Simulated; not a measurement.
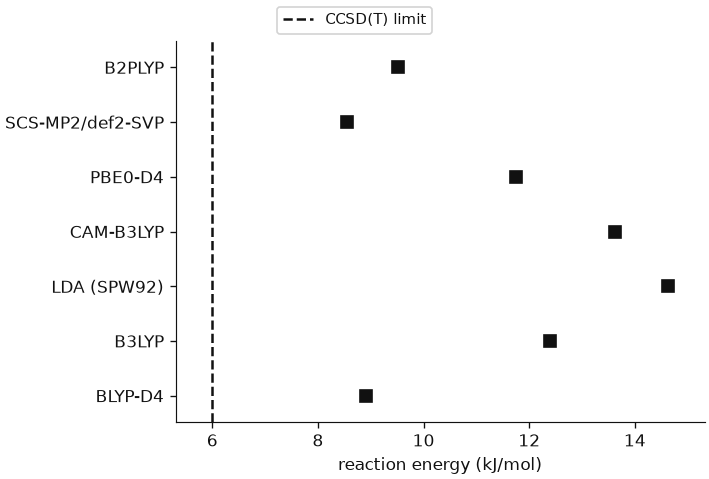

Electronic reaction energy of CH₇BSSi (BC[SiH2]S) + GeH₄Se ([GeH3][SeH]) → CH₇BGeSe (B[CH2][GeH2][SeH]) + SiH₄S ([SiH3]S) (SMILES in brackets) at several levels (functionals in def2-TZVPP unless a basis is named), isolated molecules at PBE0-D4 triple-zeta geometries, minima by their frequencies, no zero-point or thermal terms. The line is frozen-core CCSD(T) at the basis limit (MP2 extrapolated from triple and quadruple zeta, plus CCSD(T) less MP2 in a smaller set). B2PLYP holds a correlation term that converges slowly with the basis, so part of the distance to the limit is basis error. No dispersion term is added to B2PLYP, CAM-B3LYP and B3LYP. The distance of SCS-MP2/def2-SVP to the limit includes basis error.

### What do zero-point energy and temperature add?

Zero-point change 0.5 kJ/mol; at 298.15 K and 1 bar the CCSD(T) limit plus thermal terms gives an enthalpy of reaction of 6.5 and a free energy of 7.2 kJ/mol (harmonic PBE0-D4 modes, ideal gas).

### What range do the values span, the line included?

From 6.0 kJ/mol (CCSD(T) limit) to 14.6 kJ/mol (LDA (SPW92)).

Caveats: no scalar relativity up to krypton; outer-core shells are correlated without core-valence functions, which makes the correlated values less sure; one conformer of each flexible molecule.
